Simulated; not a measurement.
# Transmission: Ru chain with one bond drawn out by 1.4 Å

The transmission of a Ru chain with one bond drawn out by 1.4 Å, at zero bias (PBE). The grey steps count the channels that the perfect lead has open at each energy, the most that could pass. The atoms stand where they were built, without relaxation. Both spins are treated alike.

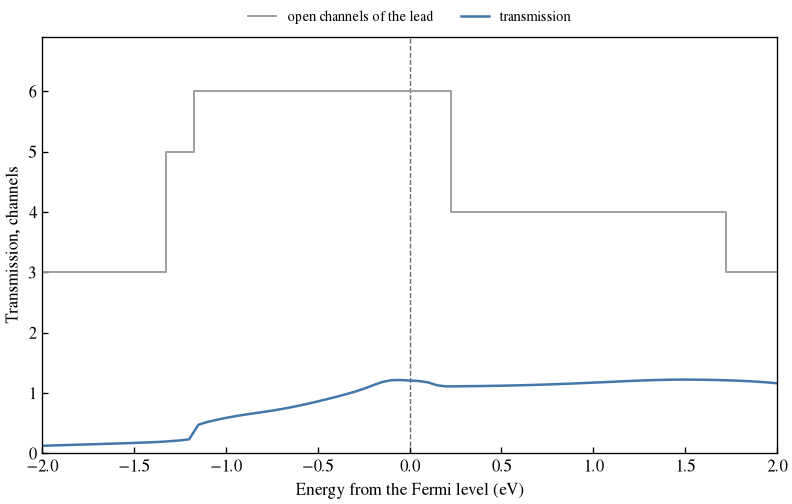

At the Fermi level the lead offers six channels for each spin, of which 1.20 get through. That makes a conductance of 1.20 G₀ (G₀ = 2e²/h). The leads are straight, evenly spaced chains, which a free chain of such atoms needn't be.

Unless a measurement is named, the values are calculated.

The run (SCF and transmission, PBE, Ru, 12 atoms, k-mesh 1×1×3, cutoff 420 eV) took 2.2 min on 2 threads of Arm Neoverse V2, shared host.
